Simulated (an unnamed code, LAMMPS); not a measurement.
# A frame of liquid (Rb,Na,Cs)Cl from 1400 K, run at 300 K (88 atoms) in motion, part 2 of 3

Wanted: a short trajectory of a frame of liquid (Rb,Na,Cs)Cl from 1400 K, run at 300 K (88 atoms) with its pair distributions.

unnamed code; Kohn-Sham DFT, PBE, PAW (set soft_2), plane waves.

The cell: 7 Rb, 25 Na, 12 Cs and 44 Cl. The starting topology of bonds comes from the classical model. The cell was made at 1400 K but the dynamics is set to 300 K: the trajectory isn't one at 1400 K. The ion parameters were fitted for water, not for melts. Only the Γ point is sampled, in a cell whose shortest periodic width is 15 Å.

So far: The structure; How the cell was made; Dynamics started at 300 K.

### Step 3. Dynamics started at 300 K (continued)

The trajectory, sampled:

| time (fs) | T (K) | potential (meV/atom) |
| --- | --- | --- |
| 0.0 | 297 | 0.0 |
| 8.0 | 316 | -3.1 |
| 14.0 | 368 | -7.5 |
| 22.0 | 410 | -14.8 |
| 28.0 | 409 | -19.9 |
| 36.0 | 439 | -25.7 |
| 44.0 | 487 | -30.6 |
| 50.0 | 516 | -35.1 |
| 58.0 | 546 | -42.4 |
| 64.0 | 557 | -48.0 |
| 72.0 | 569 | -53.6 |
| 80.0 | 549 | -57.0 |
| 86.0 | 534 | -58.6 |
| 94.0 | 500 | -59.6 |
| 100.0 | 479 | -60.3 |
| 108.0 | 475 | -61.7 |

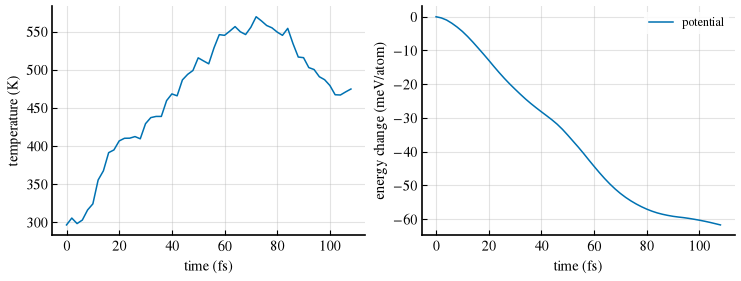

Temperature and energies against time.

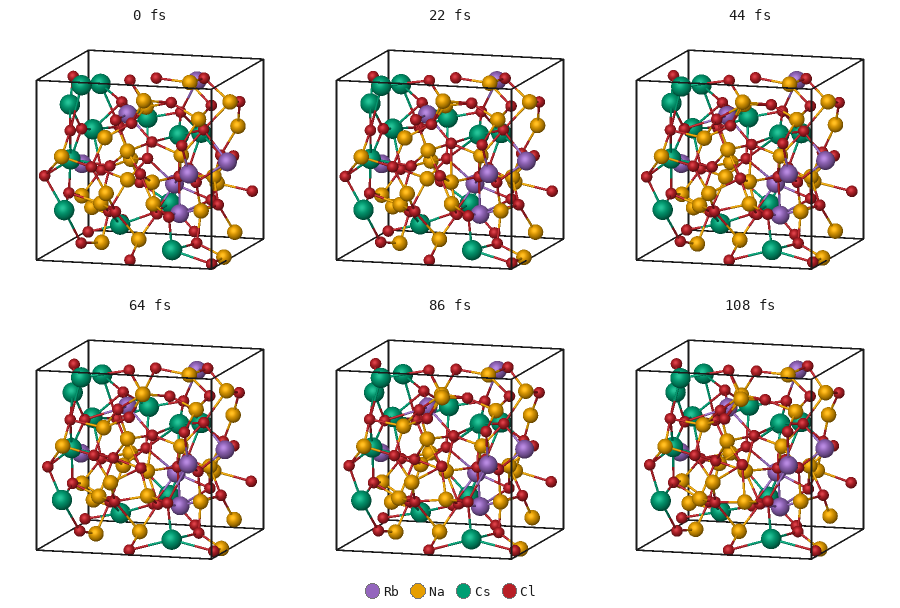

6 frames of the run.

Mean square displacement from the first frame to the last: Rb 0.078 Å², Na 0.32 Å², Cs 0.095 Å², Cl 0.22 Å².

Mean square displacement against time lag:

| time lag (fs) | Cl (Å²) | Cs (Å²) | Na (Å²) | Rb (Å²) |
| --- | --- | --- | --- | --- |
| 2.0 | 1.3e-4 | 4.4e-5 | 2.0e-4 | 4.0e-5 |
| 6.0 | 0.00117 | 4.0e-4 | 0.00179 | 3.6e-4 |
| 10.0 | 0.00323 | 0.00110 | 0.00497 | 9.8e-4 |
| 16.0 | 0.00822 | 0.00282 | 0.0126 | 0.00244 |
| 20.0 | 0.0128 | 0.00440 | 0.0196 | 0.00377 |
| 24.0 | 0.0182 | 0.00630 | 0.0280 | 0.00538 |
| 30.0 | 0.0280 | 0.00977 | 0.0428 | 0.00828 |
| 34.0 | 0.0355 | 0.0125 | 0.0541 | 0.0105 |
| 38.0 | 0.0438 | 0.0155 | 0.0663 | 0.0130 |
| 44.0 | 0.0573 | 0.0205 | 0.0861 | 0.0173 |
| 48.0 | 0.0671 | 0.0242 | 0.0999 | 0.0204 |
| 54.0 | 0.0824 | 0.0302 | 0.121 | 0.0253 |

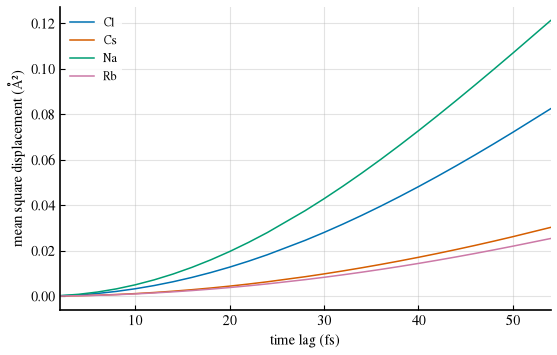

Mean square displacement, plotted against time lag.

Over the second half of 108 fs the temperature averages 525 K, falling from about 541 to 477 K (means over the first and last quarter of that half). From first frame to last Na has the largest mean square displacement, 0.32 Å² at the end; the farthest move is 1.01 Å. The mean temperature of 525 K lies well off the 300 K of the input, so the thermostat hasn't yet brought the run to equilibrium. The run spans 0.11 ps, too short for its means to be equilibrium values.

### Step 4. Structure statistics late in the run

The g(r) is a mean over the second half; what follows it is taken at the last frame.

Density 1.99 g/cm³, 41.02 Å³ an atom.

Mean of 15 frames. g(r), total and by pair (bins of 0.2 Å):

| r (Å) | total | Cl-Cl | Cl-Na | Cl-Cs | Cl-Rb | Na-Na | Na-Cs |
| --- | --- | --- | --- | --- | --- | --- | --- |
| 2.30 | 0.06 | 0.00 | 0.20 | 0.00 | 0.00 | 0.00 | 0.00 |
| 2.50 | 0.86 | 0.00 | 3.01 | 0.00 | 0.00 | 0.00 | 0.00 |
| 2.70 | 1.74 | 0.00 | 6.12 | 0.00 | 0.00 | 0.00 | 0.00 |
| 2.90 | 1.12 | 0.00 | 3.66 | 0.00 | 1.07 | 0.00 | 0.00 |
| 3.10 | 0.97 | 0.00 | 2.04 | 1.22 | 2.89 | 0.00 | 0.00 |
| 3.30 | 1.30 | 0.09 | 1.00 | 4.38 | 4.58 | 0.36 | 0.00 |
| 3.50 | 1.07 | 0.11 | 0.56 | 3.45 | 2.64 | 2.02 | 0.23 |
| 3.70 | 0.93 | 0.98 | 0.39 | 1.98 | 0.44 | 1.08 | 0.67 |
| 3.90 | 0.83 | 1.50 | 0.19 | 0.75 | 0.45 | 1.25 | 1.11 |
| 4.10 | 0.98 | 1.80 | 0.35 | 1.15 | 1.10 | 1.27 | 0.53 |
| 4.30 | 1.11 | 2.19 | 0.30 | 0.49 | 0.75 | 0.98 | 1.73 |
| 4.50 | 1.00 | 1.37 | 0.40 | 0.40 | 1.07 | 1.65 | 1.46 |
| 4.70 | 1.14 | 1.34 | 0.49 | 1.01 | 0.72 | 1.82 | 1.83 |
| 4.90 | 1.20 | 1.65 | 0.70 | 0.81 | 0.27 | 1.63 | 2.12 |
| 5.10 | 1.20 | 1.39 | 0.95 | 0.48 | 0.77 | 1.75 | 1.90 |
| 5.30 | 0.95 | 1.04 | 0.80 | 0.59 | 0.66 | 1.13 | 1.44 |
| 5.50 | 0.79 | 0.85 | 0.70 | 0.65 | 0.44 | 0.93 | 1.20 |
| 5.70 | 0.83 | 0.80 | 1.14 | 0.67 | 0.41 | 0.86 | 0.67 |
| 5.90 | 0.97 | 0.79 | 1.23 | 0.55 | 1.17 | 1.21 | 1.00 |
| 6.10 | 1.05 | 0.90 | 1.22 | 0.74 | 1.60 | 0.60 | 1.48 |
| 6.30 | 1.01 | 0.80 | 1.50 | 1.14 | 1.12 | 0.22 | 0.72 |
| 6.50 | 0.92 | 0.77 | 1.29 | 1.08 | 1.22 | 0.47 | 0.49 |
| 6.70 | 0.98 | 0.84 | 1.32 | 1.08 | 1.08 | 0.59 | 0.58 |
| 6.90 | 1.11 | 0.79 | 1.19 | 1.56 | 1.44 | 0.60 | 0.59 |
| 7.10 | 1.02 | 0.88 | 1.19 | 1.27 | 0.90 | 0.79 | 0.89 |
| 7.30 | 1.09 | 0.99 | 1.05 | 1.20 | 2.06 | 1.19 | 0.74 |
| 7.50 | 1.05 | 1.25 | 0.95 | 1.36 | 0.83 | 1.05 | 0.77 |

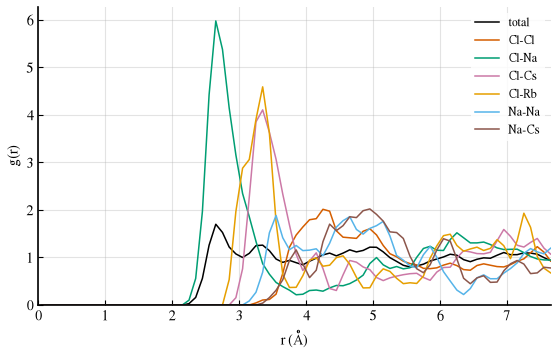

Pair distribution functions, lightly smoothed.

Bonds by pair of elements; cutoffs follow the first minimum of g(r), held within bounds set by covalent radii, and pairs that aren't listed don't count as bonded:

| pair A-B | cutoff (Å) | bonds | mean length (Å) | spread (Å) | shortest (Å) | B about A | A about B |
| --- | --- | --- | --- | --- | --- | --- | --- |
| Cl-Na | 3.56 | 102 | 2.86 | 0.257 | 2.42 | 2.32 | 4.08 |
| Cl-Cs | 4.05 | 53 | 3.52 | 0.213 | 3.14 | 1.21 | 4.42 |
| Cl-Rb | 3.77 | 27 | 3.29 | 0.184 | 2.93 | 0.614 | 3.86 |

The cutoff for Cl-Cs falls short of the minimum of g(r), so counts run low and odd coordinations can be artefacts.

How many atoms have how many bonded neighbours:

| element | mean | 3 | 4 | 5 | 6 |
| --- | --- | --- | --- | --- | --- |
| Cl | 4.14 | 6 | 27 | 10 | 1 |
| Cs | 4.42 | 1 | 6 | 4 | 1 |
| Na | 4.08 | 3 | 17 | 5 | 0 |
| Rb | 3.86 | 2 | 4 | 1 | 0 |

Bond angles (no mean is given where the spread exceeds 20°):

| angle | count | mean (°) | spread (°) |
| --- | --- | --- | --- |
| Cl-Na-Cl | 161 | - | - |
| Cl-Cs-Cl | 94 | - | - |
| Cs-Cl-Na | 92 | - | - |
| Na-Cl-Na | 92 | - | - |
| Na-Cl-Rb | 51 | - | - |

Bond length by coordination (bonds to H left out):

| element | coordination | atoms | mean bond length (Å) |
| --- | --- | --- | --- |
| Cl | 3 | 6 | 2.90 |
| Cl | 4 | 27 | 3.11 |
| Cl | 5 | 10 | 3.17 |
| Cl | 6 | 1 | 3.30 |
| Cs | 3 | 1 | 3.57 |
| Cs | 4 | 6 | 3.52 |
| Cs | 5 | 4 | 3.52 |
| Cs | 6 | 1 | 3.56 |
| Na | 3 | 3 | 2.72 |
| Na | 4 | 17 | 2.84 |
| Na | 5 | 5 | 2.96 |
| Rb | 3 | 2 | 3.20 |
| Rb | 4 | 4 | 3.30 |
| Rb | 5 | 1 | 3.32 |

For some of the pairs, g(r) has its first main peak near 4.3 Å (Cl-Cl), 2.7 Å (Cl-Na), 3.4 Å (Cl-Cs), 3.3 Å (Cl-Rb) and 3.5 Å (Na-Na).

Run time: 23 min on 4 threads of Arm Neoverse V1, shared host (unnamed code, dynamics of 54 steps, PBE, Cs12Rb7Na25Cl44, 88 atoms, k-mesh 1×1×1, cutoff 420 eV).

(Part 2 of 3 ends here.)

[Hosts, paths, dates, database ids (printed as entryN), source tags and the programs' standing remarks are cut or masked in the printed files.]
